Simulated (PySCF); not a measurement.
H$_{6}$O$_{4}$Si$_{3}$

Input

```
{"job": {"kind": "nmr", "xc": "PBE0", "basis": "pcSseg-1"}, "charge": 0, "multiplicity": 1}
O     -0.546828     1.327799    -0.161030
Si     1.043945     1.424763    -0.631951
O      1.660588    -0.119715    -0.620115
Si     0.978660    -1.583640    -0.224191
O     -0.606867    -1.295910     0.181272
Si    -1.558588     0.064397     0.210605
O     -2.260686     0.269596     1.679730
H      1.792310     2.264044     0.339517
H      1.128249     1.980408    -2.006728
H      1.040851    -2.493773    -1.396302
H      1.688353    -2.160684     0.947190
H     -2.659709    -0.037059    -0.760872
H     -1.690133     0.342514     2.450296
```

Run with:

```sh
OMP_NUM_THREADS=1 python cluster_run.py task.json out
```

Geometry: PBE0-D3(BJ)/def2-SVP.

The calculation used PBE0/pcSseg-1, SCF density, gas phase, non-relativistic (PySCF 2.14.0).

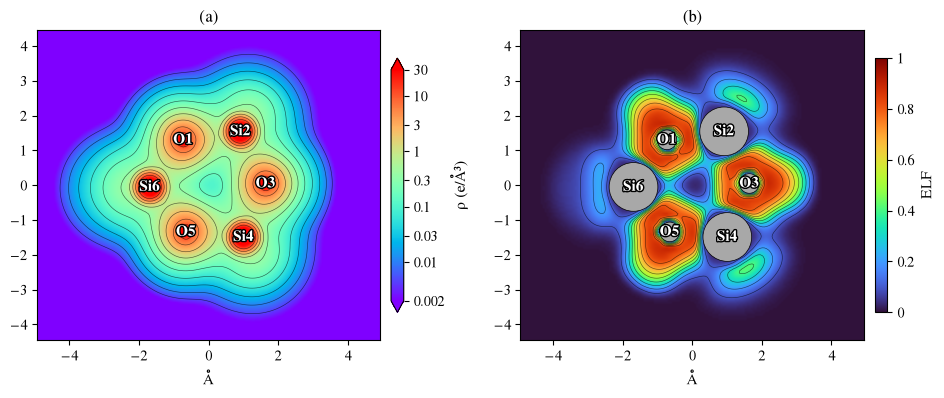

Figure 1. (a) total electron density; (b) ELF on the plane of atoms O1, Si2 and O3. Grey discs cover the atomic cores in the ELF map.

Question: Interpret the plot.

Answer: The plane passes through O and Si nuclei.
Si–O (1.66 Å): the density is about 1.1 e/Å³ at the midpoint; the ELF peaks at about 0.85 between the atoms, as expected for a polar covalent bond.
The ELF also peaks beside O5, O3 and O1, away from the bonds: lone-pair regions.

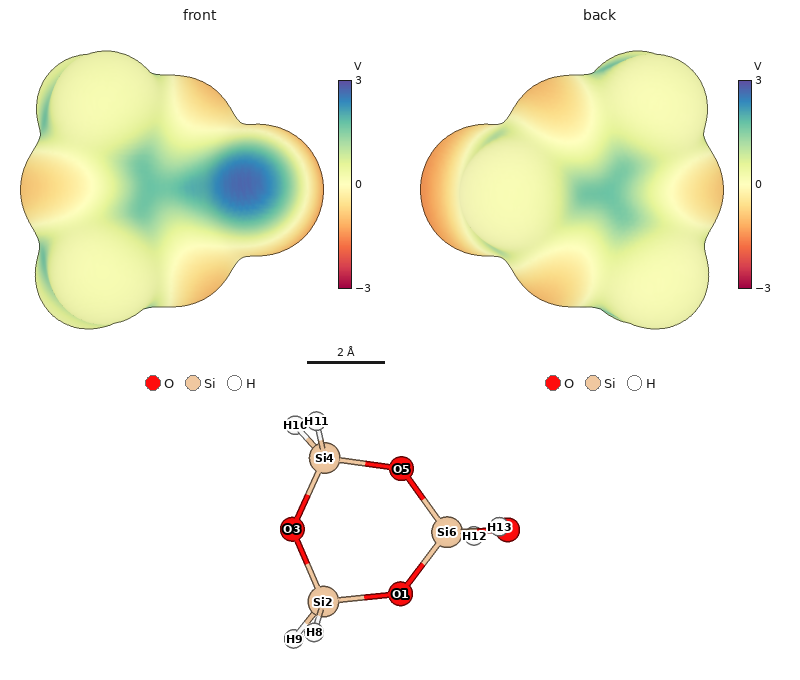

Figure 2. The electrostatic potential painted on the density surface at 0.002 e/bohr³, seen from the front and from behind; the colour scale runs from red (negative) to blue (positive). The bare structure is drawn below in the same view.

Question: Where is the surface potential most negative and most positive?

Answer: The most negative region (about −1.3 V) lies over O7, the most positive (about +2.7 V) over H13. O7 is a likely acceptor of a hydrogen bond.

Time and hardware: the PBE0/pcSseg-1 NMR shielding run behind this (13 atoms in its input) needed 25 s of wall time on one thread of Arm Neoverse V1, with a peak memory of 0.92 GiB. The host was shared, so the time is rough.
